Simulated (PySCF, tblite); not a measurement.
# C₄H₅N: protonation, NMR shifts, electronic excitations, part 3 of 4

tblite 0.8.0 and PySCF 2.14.0. Atoms count from 0. The steps go on from the part before.

## 19. Optimising the geometry at PBE0-D3(BJ)/def2-SVP

This step treats C₄H₆N+, `C1=C[NH2+]C=C1`.

Job settings and geometry (Å):

```
{"job": {"xc": "PBE0", "basis": "def2-SVP", "d3": "d3bj", "grid": 1, "kind": "geom"}, "charge": 1, "multiplicity": 1}
C     -0.002577    -1.100462     0.494412
C     -1.158351    -0.284427     0.165406
C     -0.739873     0.815635    -0.464065
N      0.717181     0.777951    -0.581505
C      1.096380    -0.481184     0.058141
H     -0.049069    -2.043469     1.004169
H     -2.172915    -0.543973     0.399040
H     -1.280590     1.652242    -0.861815
H      1.156334     1.586183    -0.115619
H      2.131681    -0.757080     0.108890
H      1.019236     0.810294    -1.566957
```

The program printed:

```text
step   0  E = -210.08913622  max force = 0.012775
step   1  E = -210.09071770  max force = 0.003568
step   2  E = -210.09074470  max force = 0.000240
step   3  E = -210.09074481  max force = 0.000045
optimisation converged
```

It took 11 s on 1 thread of Arm Neoverse V1, shared host.

Along the way:

```csv
step,energy from step 0 (eV),largest force component (eV/Å)
0,0.0000,0.6569
1,-0.0430,0.1835
2,-0.0438,0.0123
3,-0.0438,0.0023
```

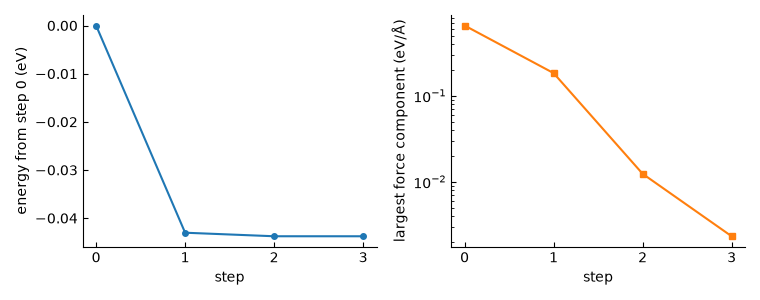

Energy and largest force along the relaxation.

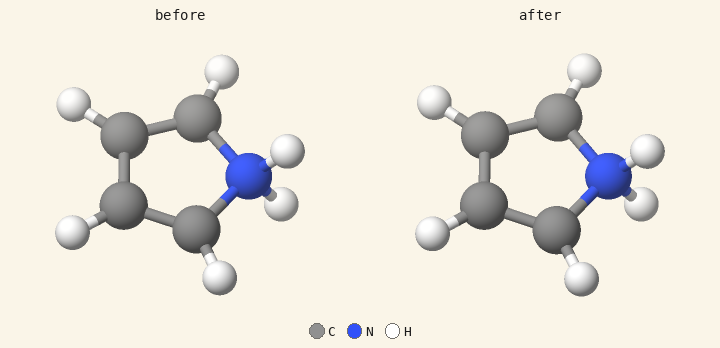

The geometry before (left) and after (right).

Distances of close pairs at the start and the end, largest changes first:

| bond | before (Å) | after (Å) | change (Å) |
| --- | --- | --- | --- |
| C0–H5 | 1.073 | 1.090 | +0.017 |
| C1–H6 | 1.073 | 1.090 | +0.017 |
| C2–H7 | 1.073 | 1.089 | +0.016 |
| C4–H9 | 1.073 | 1.089 | +0.016 |
| C0–C1 | 1.453 | 1.463 | +0.010 |
| C2–N3 | 1.462 | 1.468 | +0.006 |
| N3–C4 | 1.462 | 1.468 | +0.006 |
| C1–C2 | 1.335 | 1.339 | +0.004 |

The end geometry stands in the next job.

```csv
at the end point,value
point group (found at 0.08 Å tolerance),C2v
"rotational constants (GHz, main isotopes)","8.414, 8.369, 4.294"
```

## 20. Harmonic vibrations (C4H6N+, C1=C[NH2+]C=C1): PBE0-D3(BJ)/def2-SVP

Job settings and geometry (Å):

```
{"job": {"xc": "PBE0", "basis": "def2-SVP", "d3": "d3bj", "grid": 2, "kind": "hessian"}, "charge": 1, "multiplicity": 1}
C      0.003077    -1.105805     0.494779
C     -1.162827    -0.284662     0.167955
C     -0.757240     0.824129    -0.463890
N      0.705809     0.769245    -0.575386
C      1.110375    -0.491383     0.059537
H     -0.022677    -2.065800     1.010604
H     -2.198434    -0.533517     0.400137
H     -1.284817     1.684034    -0.873370
H      1.147962     1.581202    -0.112362
H      2.167935    -0.747846     0.094976
H      1.008032     0.805210    -1.563606
```

The program printed:

```text
coarse grid: 9128 points
cycle   1  E = -210.0184459319  dE =  1.060e+00  |g| = 3.895e-01  |ddm| = 3.467e+00
cycle   2  E = -209.9690067443  dE =  4.944e-02  |g| = 6.082e-01  |ddm| = 1.082e+00
cycle   3  E = -210.0631016764  dE = -9.409e-02  |g| = 7.098e-02  |ddm| = 6.317e-01
cycle   4  E = -210.0639739374  dE = -8.723e-04  |g| = 4.011e-02  |ddm| = 8.769e-02
cycle   5  E = -210.0643452284  dE = -3.713e-04  |g| = 6.394e-03  |ddm| = 3.662e-02
cycle   6  E = -210.0643545864  dE = -9.358e-06  |g| = 1.655e-03  |ddm| = 7.427e-03
final grid: 88056 points
cycle   7  E = -210.0907753679  dE = -2.386e-05  |g| = 4.083e-03  |ddm| = 1.712e-02
cycle   8  E = -210.0907755248  dE = -1.570e-07  |g| = 4.226e-03  |ddm| = 7.619e-03
cycle   9  E = -210.0907799150  dE = -4.390e-06  |g| = 5.791e-04  |ddm| = 3.813e-03
cycle  10  E = -210.0907799778  dE = -6.282e-08  |g| = 2.849e-04  |ddm| = 7.821e-04
cycle  11  E = -210.0907799985  dE = -2.068e-08  |g| = 5.316e-05  |ddm| = 2.945e-04
cycle  12  E = -210.0907799991  dE = -5.685e-10  |g| = 2.179e-05  |ddm| = 5.517e-05
cycle  13  E = -210.0907799992  dE = -1.043e-10  |g| = 8.163e-07  |ddm| = 1.732e-05
cycle  14  E = -210.0907799992  dE = -1.819e-12  |g| = 4.784e-07  |ddm| = 1.277e-06
converged SCF energy = -210.0907799992

mode    cm-1
  1     377.1
  2     532.5
  3     701.7
  4     711.9
  5     821.0
  6     832.1
  7     923.4
  8     935.3
  9     968.4
 10     987.1
 11     995.2
 12    1037.9
 13    1134.3
 14    1142.0
 15    1177.7
 16    1253.3
 17    1309.2
 18    1391.3
 19    1549.9
 20    1634.7
 21    1712.5
 22    3271.2
 23    3278.1
 24    3299.2
 25    3303.6
 26    3392.6
 27    3441.5
ZPE 251.903  H(298)-E 265.085  G(298)-E 183.770 kJ/mol  S 272.73 J/(mol K)
```

It took 1.9 min on 1 thread of Arm Neoverse V1, shared host; peak memory 1.5 GiB.

Zero-point energy 251.90 kJ/mol (xTB gave 238.51).

## 21. Single point (C4H6N+, C1=C[NH2+]C=C1): wB97X-D3(BJ)/def2-TZVP

Geometry: PBE0-D3(BJ)/def2-SVP.

The job, as its differences from that of step 20:

```diff
@@ -1,2 +1,2 @@
-{"job": {"xc": "PBE0", "basis": "def2-SVP", "d3": "d3bj", "grid": 2, "kind": "hessian"}, "charge": 1, "multiplicity": 1}
+{"job": {"kind": "sp", "xc": "wB97X", "basis": "def2-TZVP", "d3": "d3bj", "grid": 2}, "charge": 1, "multiplicity": 1}
 C      0.003077    -1.105805     0.494779
```

The program printed:

```text
coarse grid: 9128 points
cycle   1  E = -210.6078270419  dE =  1.393e+00  |g| = 4.603e-01  |ddm| = 2.441e+00
cycle   2  E = -210.6328371882  dE = -2.501e-02  |g| = 4.442e-01  |ddm| = 6.528e-01
cycle   3  E = -210.6734461902  dE = -4.061e-02  |g| = 4.681e-02  |ddm| = 2.425e-01
cycle   4  E = -210.6741030166  dE = -6.568e-04  |g| = 2.026e-02  |ddm| = 9.166e-02
cycle   5  E = -210.6741973283  dE = -9.431e-05  |g| = 7.101e-03  |ddm| = 2.669e-02
cycle   6  E = -210.6742154014  dE = -1.807e-05  |g| = 1.887e-03  |ddm| = 1.045e-02
cycle   7  E = -210.6742172356  dE = -1.834e-06  |g| = 5.447e-04  |ddm| = 3.481e-03
final grid: 88056 points
cycle   8  E = -210.6563613053  dE = -4.316e-05  |g| = 2.145e-03  |ddm| = 3.122e-02
cycle   9  E = -210.6563622205  dE = -9.152e-07  |g| = 1.120e-03  |ddm| = 2.817e-03
cycle  10  E = -210.6563624791  dE = -2.587e-07  |g| = 3.088e-04  |ddm| = 7.530e-04
cycle  11  E = -210.6563625035  dE = -2.437e-08  |g| = 1.171e-04  |ddm| = 2.958e-04
cycle  12  E = -210.6563625067  dE = -3.180e-09  |g| = 2.913e-05  |ddm| = 9.436e-05
converged SCF energy = -210.6563625067
```

Wall time 7 s (1 thread of Arm Neoverse V1, shared host); peak memory 0.63 GiB.

## 22. Protonation: wB97X-D3(BJ)/def2-TZVP

This step combines the energies above: geometries from PBE0-D3(BJ)/def2-SVP, zero-point and thermal terms from PBE0-D3(BJ)/def2-SVP.

Job settings and geometry (Å):

```
{"job": {"kind": "pa", "geom": {"xc": "PBE0", "basis": "def2-SVP", "d3": "d3bj", "grid": 1}, "hess": 1, "level": {"xc": "wB97X", "basis": "def2-TZVP", "d3": "d3bj"}}, "charge": 0, "multiplicity": 1}
C     -0.008952    -1.115805     0.421495
C     -1.144326    -0.320668     0.105080
C     -0.677899     0.893774    -0.352735
N      0.687362     0.853733    -0.321544
C      1.110118    -0.358516     0.145608
H     -0.009925    -2.132282     0.810047
H     -2.190123    -0.605439     0.201971
H     -1.210877     1.777502    -0.696506
H      1.294962     1.609150    -0.603471
H      2.168380    -0.589163     0.246124
```

Output (the driver's rows laid out field by field):

```text
protonation site by site, wB97X-D3(BJ)/def2-TZVP // PBE0-D3(BJ)/def2-SVP

row 1
  formula                 C4H6N
  charge                  1
  multiplicity            1
  smiles                  C1=CC[NH+]=C1
  kept                    yes
  pieces                  1
  point_group             Cs
  atom                    2
  element                 C
  electronic              915.07
  enthalpy                889.12
  free_energy             859.37
  share_gas               0.9998

row 2
  formula                 C4H6N
  charge                  1
  multiplicity            1
  smiles                  C1=C[NH+]=CC1
  kept                    yes
  pieces                  1
  point_group             Cs
  atom                    0
  element                 C
  electronic              891.86
  enthalpy                867.85
  free_energy             838.45
  share_gas               0.0002162

row 3
  formula                 C4H6N
  charge                  1
  multiplicity            1
  smiles                  C1=C[NH2+]C=C1
  kept                    yes
  pieces                  1
  point_group             C2v
  atom                    3
  element                 N
  electronic              830.63
  enthalpy                803.44
  free_energy             772.06
  share_gas               5.057e-16
```

Wall time 8.3 min (1 thread of Arm Neoverse V1, shared host); peak memory 0.63 GiB.

Energy given off on adding a proton (kJ/mol, gas phase, 298 K for the thermal columns):

```
site         product  electronic  enthalpy  free energy
  C2   C1=CC[NH+]=C1       915.1     889.1        859.4
  C0   C1=C[NH+]=CC1       891.9     867.9        838.5
  N3  C1=C[NH2+]C=C1       830.6     803.4        772.1
```

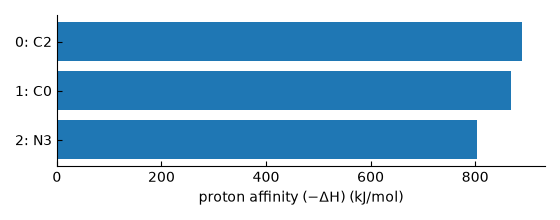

Energy given off on adding a proton, as enthalpies.

## 23. NMR shifts: GIAO PBE0/pcSseg-1

The job, as its differences from that of step 22:

```diff
@@ -1,2 +1,2 @@
-{"job": {"kind": "pa", "geom": {"xc": "PBE0", "basis": "def2-SVP", "d3": "d3bj", "grid": 1}, "hess": 1, "level": {"xc": "wB97X", "basis": "def2-TZVP", "d3": "d3bj"}}, "charge": 0, "multiplicity": 1}
+{"job": {"kind": "nmr", "xc": "PBE0", "basis": "pcSseg-1", "pop": false}, "charge": 0, "multiplicity": 1}
 C     -0.008952    -1.115805     0.421495
```

With the program's defaults for keys left out, this is: GIAO PBE0/pcSseg-1 NMR shielding, non-relativistic, gas phase.

The program printed:

```text
coarse grid: 8512 points
cycle   1  E = -209.8289579971  dE =  9.054e-01  |g| = 3.839e-01  |ddm| = 2.887e+00
cycle   2  E = -209.7978901891  dE =  3.107e-02  |g| = 5.237e-01  |ddm| = 9.005e-01
cycle   3  E = -209.8693119559  dE = -7.142e-02  |g| = 9.288e-02  |ddm| = 5.406e-01
cycle   4  E = -209.8711776378  dE = -1.866e-03  |g| = 2.894e-02  |ddm| = 8.832e-02
cycle   5  E = -209.8713681144  dE = -1.905e-04  |g| = 4.676e-03  |ddm| = 2.635e-02
cycle   6  E = -209.8713717273  dE = -3.613e-06  |g| = 2.361e-03  |ddm| = 4.329e-03
final grid: 82688 points
cycle   7  E = -209.8985247521  dE = -1.801e-05  |g| = 7.877e-03  |ddm| = 2.353e-02
cycle   8  E = -209.8985174389  dE =  7.313e-06  |g| = 1.001e-02  |ddm| = 1.259e-02
cycle   9  E = -209.8985392387  dE = -2.180e-05  |g| = 7.085e-04  |ddm| = 6.511e-03
cycle  10  E = -209.8985393466  dE = -1.079e-07  |g| = 2.440e-04  |ddm| = 6.373e-04
cycle  11  E = -209.8985393574  dE = -1.081e-08  |g| = 7.722e-05  |ddm| = 2.060e-04
cycle  12  E = -209.8985393588  dE = -1.375e-09  |g| = 2.886e-05  |ddm| = 8.630e-05
cycle  13  E = -209.8985393590  dE = -2.079e-10  |g| = 1.561e-06  |ddm| = 2.651e-05
converged SCF energy = -209.8985393590

GIAO shielding tensors (ppm)
atom      isotropic    diamagn.    paramagn.     s11        s22        s33       span
  0 C       70.548     252.975    -182.427    -11.487     59.315    163.815    175.301
  1 C       70.547     252.976    -182.428    -11.495     59.322    163.815    175.310
  2 C       64.805     251.755    -186.951    -11.205     63.428    142.191    153.396
  3 N       94.647     325.475    -230.828      1.078    100.756    182.108    181.029
  4 C       64.816     251.755    -186.938    -11.188     63.442    142.196    153.384
  5 H       24.887      30.516      -5.629     22.453     25.532     26.675      4.223
  6 H       24.887      30.516      -5.630     22.453     25.532     26.675      4.221
  7 H       24.606      29.863      -5.257     21.500     25.370     26.948      5.448
  8 H       23.911      31.283      -7.372     17.984     23.811     29.938     11.954
  9 H       24.606      29.863      -5.257     21.500     25.369     26.948      5.448
```

Run time: 5.2 s. Hardware: 1 thread of Arm Neoverse V1, shared host; peak memory 0.53 GiB.

Shifts follow as δ = σ(reference) − σ, with reference shieldings (ppm) from runs at the same level and on the same kind of geometry: ¹H TMS 31.27, ¹³C TMS 184.4, ¹⁵N NH3 265.7. The references are single molecules in the gas phase, so shifts against H2O, NH3, PH3, H3PO4 or CFCl3 are not on the usual liquid scales and can be off by tens of ppm. Atoms listed in one row are averaged.

```csv
atoms,environment,σ (ppm),δ (ppm),δ scaled to CDCl3
"C2, C4",aromatic CH next to a ring nitrogen,64.8,119.6,115.6
"C0, C1",aromatic CH,70.5,113.9,110.1
H8,hydrogen on a pyrrole-type ring nitrogen,23.91,7.36,–
"H7, H9",hydrogen on an aromatic CH next to a ring nitrogen,24.61,6.66,6.53
"H5, H6",hydrogen on an aromatic CH,24.89,6.38,6.26
N3,pyrrole-type ring nitrogen,94.6,171.0,–
```

The scaled column applies a straight-line fit of computed shieldings to shifts measured in CDCl3 (root-mean-square error 0.21 ppm for H, 2.0 ppm for C).

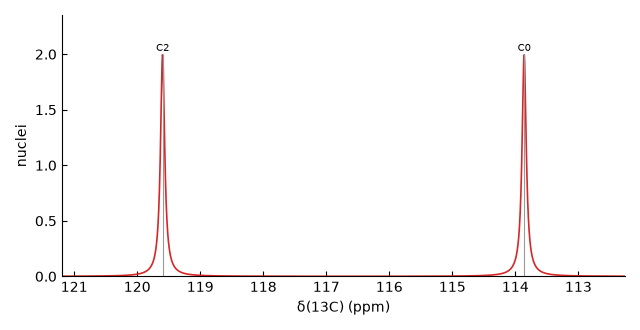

¹³C lines at the computed shifts, without couplings. Lines are broadened to a width of 0.08 ppm (Lorentzian).

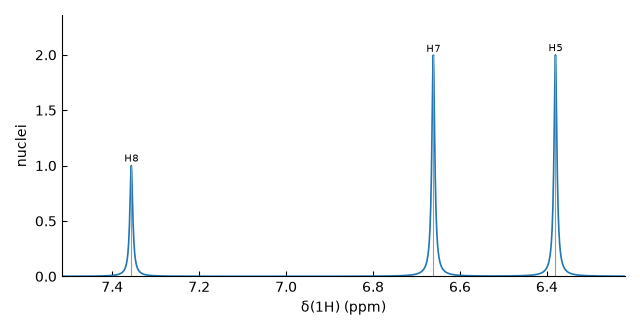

¹H lines at the computed shifts, without couplings. Lines are broadened to a width of 0.01 ppm (Lorentzian).

Ring of atoms C0, C1, C2, N3, C4: NICS(0) -14.8, NICS(1) -11.6, NICS(1)zz -31.6 ppm (means of both faces).

## 24. Electronic excitations: TDDFT CAM-B3LYP/def2-SVPD

The job, as its differences from that of step 23:

```diff
@@ -1,2 +1,2 @@
-{"job": {"kind": "nmr", "xc": "PBE0", "basis": "pcSseg-1", "pop": false}, "charge": 0, "multiplicity": 1}
+{"job": {"kind": "uv", "xc": "CAM-B3LYP", "basis": "def2-SVPD", "nstates": 6, "ntriplets": 0}, "charge": 0, "multiplicity": 1}
 C     -0.008952    -1.115805     0.421495
```

With the program's defaults for keys left out, this is: TDDFT CAM-B3LYP/def2-SVPD, vertical, gas phase, core orbitals frozen in the response.

The program printed:

```text
coarse grid: 8512 points
cycle   1  E = -209.8462278148  dE =  1.003e+00  |g| = 3.238e-01  |ddm| = 6.231e+00
cycle   2  E = -209.8488578427  dE = -2.630e-03  |g| = 3.392e-01  |ddm| = 1.400e+00
cycle   3  E = -209.8782375992  dE = -2.938e-02  |g| = 5.336e-02  |ddm| = 6.383e-01
cycle   4  E = -209.8787364403  dE = -4.988e-04  |g| = 3.001e-02  |ddm| = 1.114e-01
cycle   5  E = -209.8789416426  dE = -2.052e-04  |g| = 3.256e-03  |ddm| = 6.016e-02
cycle   6  E = -209.8789439231  dE = -2.280e-06  |g| = 1.530e-03  |ddm| = 9.130e-03
final grid: 82688 points
cycle   7  E = -209.9174466635  dE = -2.182e-05  |g| = 3.747e-03  |ddm| = 5.881e-02
cycle   8  E = -209.9174463180  dE =  3.455e-07  |g| = 4.215e-03  |ddm| = 1.052e-02
cycle   9  E = -209.9174499892  dE = -3.671e-06  |g| = 2.931e-04  |ddm| = 4.709e-03
cycle  10  E = -209.9174500047  dE = -1.545e-08  |g| = 2.221e-04  |ddm| = 7.952e-04
cycle  11  E = -209.9174500166  dE = -1.188e-08  |g| = 3.733e-05  |ddm| = 4.151e-04
cycle  12  E = -209.9174500170  dE = -4.099e-10  |g| = 1.509e-05  |ddm| = 7.531e-05
converged SCF energy = -209.9174500170

Static polarisability (au): isotropic 52.111, principal 35.598 59.543 61.190

Singlet excitations
state   eV       nm        f      main configurations
  1   5.8611    211.5   0.00000   H->L 0.98
  2   6.5239    190.0   0.16269   H->L+1 0.94
  3   6.7215    184.5   0.01857   H-1->L 0.58, H->L+2 0.40
  4   6.7815    182.8   0.00249   H-1->L+1 0.58, H->L+6 0.41
  5   6.8515    181.0   0.00000   H->L+3 0.94
  6   6.9358    178.8   0.02697   H->L+2 0.57, H-1->L 0.39
```

Run time: 8.9 s. Hardware: 1 thread of Arm Neoverse V1, shared host; peak memory 0.6 GiB.

Frontier orbitals and where they lie:

```csv
orbital,eV,atoms
HOMO−3,-12.32,"C1 22 %, C0 22 %, C4 12 %"
HOMO−2,-11.98,"C0 29 %, C1 29 %, C2 11 %"
HOMO−1,-8.34,"N3 27 %, C0 26 %, C1 26 %"
HOMO,-7.41,"C2 27 %, C4 27 %, C1 15 %"
LUMO,1.47,"H8 30 %, C2 17 %, C4 17 %"
LUMO+1,2.06,"C2 21 %, C4 21 %, N3 19 %"
LUMO+2,2.30,"C4 19 %, C2 19 %, H9 18 %"
```

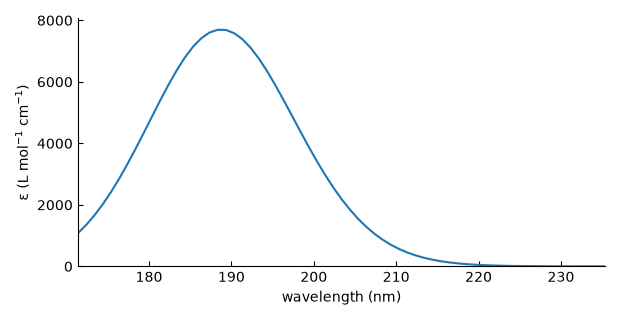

Absorption spectrum: each of the 6 states is a Gaussian band of 0.4 eV half-width at 1/e. Beyond the last state computed it falls off for lack of states.

Ground-state properties from the same run:

```csv
property,computed
dipole moment (D),1.91
polarisability (Å³),7.72
HOMO–LUMO gap (eV),8.88
−ε(HOMO) (eV),7.41
```

## 25. NMR shifts (C₄H₆N+, C1=CC[NH+]=C1): GIAO PBE0/pcSseg-1

Job settings and geometry (Å):

```
{"job": {"kind": "nmr", "xc": "PBE0", "basis": "pcSseg-1", "pop": false}, "charge": 1, "multiplicity": 1}
C     -0.044824    -1.100157     0.519072
C     -1.121728    -0.437283     0.022730
C     -0.672668     0.810942    -0.631701
N      0.758859     0.767271    -0.445948
C      1.108241    -0.310411     0.202839
H     -0.026185    -2.047660     1.056083
H     -2.167760    -0.744804     0.078219
H     -1.103896     1.717972    -0.167512
H      1.401744     1.483719    -0.778414
H      2.154660    -0.522447     0.440511
H     -0.930732     0.848762    -1.706915
```

With the program's defaults for keys left out, this is: GIAO PBE0/pcSseg-1 NMR shielding, non-relativistic, gas phase.

The program printed:

```text
coarse grid: 9128 points
cycle   1  E = -210.1937551788  dE =  1.079e+00  |g| = 2.423e-01  |ddm| = 2.911e+00
cycle   2  E = -210.1810491053  dE =  1.271e-02  |g| = 3.467e-01  |ddm| = 5.776e-01
cycle   3  E = -210.2113348939  dE = -3.029e-02  |g| = 5.692e-02  |ddm| = 3.122e-01
cycle   4  E = -210.2117666558  dE = -4.318e-04  |g| = 3.456e-02  |ddm| = 5.186e-02
cycle   5  E = -210.2120327280  dE = -2.661e-04  |g| = 3.895e-03  |ddm| = 2.358e-02
cycle   6  E = -210.2120356807  dE = -2.953e-06  |g| = 2.261e-03  |ddm| = 5.048e-03
final grid: 88056 points
cycle   7  E = -210.2391842082  dE = -2.157e-05  |g| = 6.275e-03  |ddm| = 2.357e-02
cycle   8  E = -210.2391788738  dE =  5.334e-06  |g| = 7.792e-03  |ddm| = 1.096e-02
cycle   9  E = -210.2391940940  dE = -1.522e-05  |g| = 1.440e-03  |ddm| = 6.535e-03
cycle  10  E = -210.2391946291  dE = -5.351e-07  |g| = 1.932e-04  |ddm| = 1.200e-03
cycle  11  E = -210.2391946376  dE = -8.509e-09  |g| = 2.812e-05  |ddm| = 1.632e-04
cycle  12  E = -210.2391946376  dE = -2.109e-11  |g| = 2.932e-05  |ddm| = 4.128e-05
converged SCF energy = -210.2391946376

GIAO shielding tensors (ppm)
atom      isotropic    diamagn.    paramagn.     s11        s22        s33       span
  0 C       47.560     253.797    -206.237    -46.357     38.256    150.780    197.137
  1 C        4.246     256.010    -251.764   -117.643    -24.451    154.832    272.475
  2 C      119.495     248.841    -129.346    108.711    114.160    135.613     26.902
  3 N       58.230     327.675    -269.444    -68.987     59.203    184.475    253.462
  4 C        2.138     252.451    -250.314    -70.768    -53.636    130.818    201.585
  5 H       23.469      28.927      -5.458     21.419     23.004     25.983      4.564
  6 H       22.193      28.609      -6.417     20.528     21.489     24.560      4.032
  7 H       25.972      26.480      -0.509     21.130     24.559     32.226     11.095
  8 H       22.384      29.357      -6.973     17.602     22.726     26.823      9.221
  9 H       22.288      27.515      -5.226     20.470     21.505     24.890      4.420
 10 H       25.972      26.236      -0.265     21.129     24.561     32.225     11.097
```

It took 6.1 s on 1 thread of Arm Neoverse V1, shared host; peak memory 0.55 GiB.

The references, computed at this level on geometries of the same kind, shield at (ppm): ¹H TMS 31.27, ¹³C TMS 184.4, ¹⁵N NH3 265.7. Their shielding less the atom's gives the shift. The references are single molecules in the gas phase, so shifts against H2O, NH3, PH3, H3PO4 or CFCl3 are not on the usual liquid scales and can be off by tens of ppm. Atoms listed in one row are averaged.

```csv
atoms,environment,σ (ppm),δ (ppm)
C4,"carbon bonded to C, N, H",2.1,182.3
C1,"carbon bonded to 2 C, H",4.2,180.2
C0,"carbon bonded to 2 C, H",47.6,136.8
C2,"carbon bonded to C, N, 2 H",119.5,64.9
H6,hydrogen on a carbon bonded to 2 C,22.19,9.07
H9,"hydrogen on a carbon bonded to C, N",22.29,8.98
H8,hydrogen on a nitrogen bonded to 2 C,22.38,8.88
H5,hydrogen on a carbon bonded to 2 C,23.47,7.80
"H7, H10","hydrogen on a carbon bonded to C, N",25.97,5.30
N3,"nitrogen bonded to 2 C, H",58.2,207.4
```

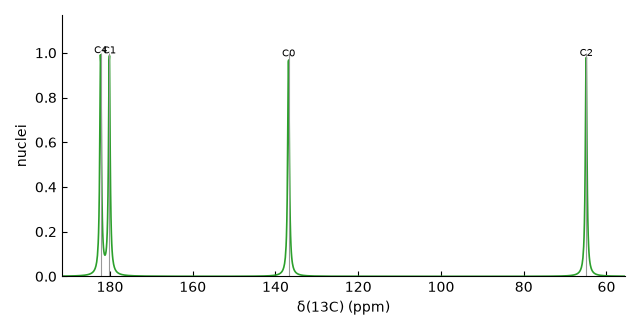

¹³C lines at the computed shifts, without couplings. Lines are broadened to a width of 0.47 ppm (Lorentzian).

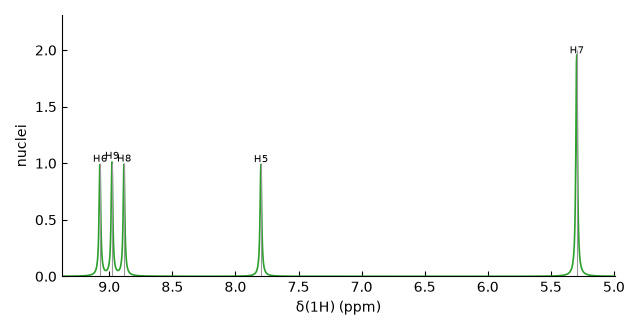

¹H lines at the computed shifts, without couplings. Lines are broadened to a width of 0.02 ppm (Lorentzian).

Ring of atoms C0, C1, C2, N3, C4: NICS(0) -4.9, NICS(1) -6.9, NICS(1)zz -15.8 ppm (means of both faces).

(Continued in part 4 of 4.)
